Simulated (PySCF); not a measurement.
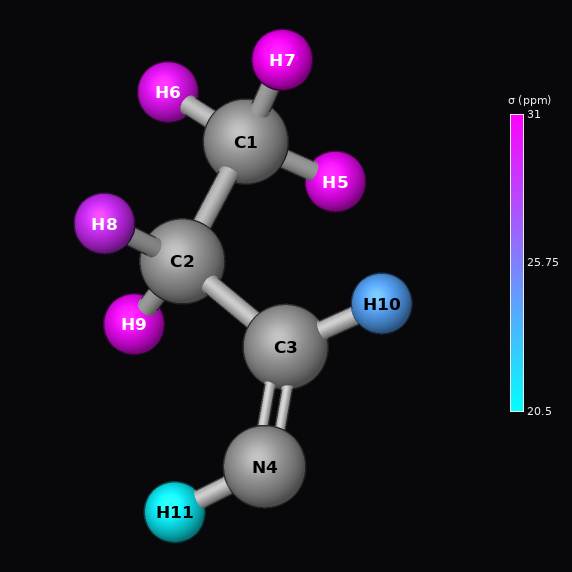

Atoms are coloured by their isotropic NMR shieldings (H only, the others grey). Geometry: a frame of a GFN2-xTB molecular-dynamics simulation, not a minimum. Properties computed with GIAO PBE0/pcSseg-1 NMR shielding, non-relativistic, gas phase (PySCF 2.14.0).

Give the isotropic NMR shieldings of the H atoms atom by atom.

| atom | σ (ppm) |
| --- | --- |
| H5 | 30.63 |
| H6 | 30.21 |
| H7 | 30.98 |
| H8 | 29.23 |
| H9 | 30.59 |
| H10 | 24.09 |
| H11 | 20.98 |

Time and hardware: the PBE0/pcSseg-1 NMR shielding run behind this (11 atoms in its input) took 4.8 s (wall time) on one thread of Arm Neoverse V2, with a peak memory of 0.5 GiB. The host was shared with other jobs, which can slow a run.
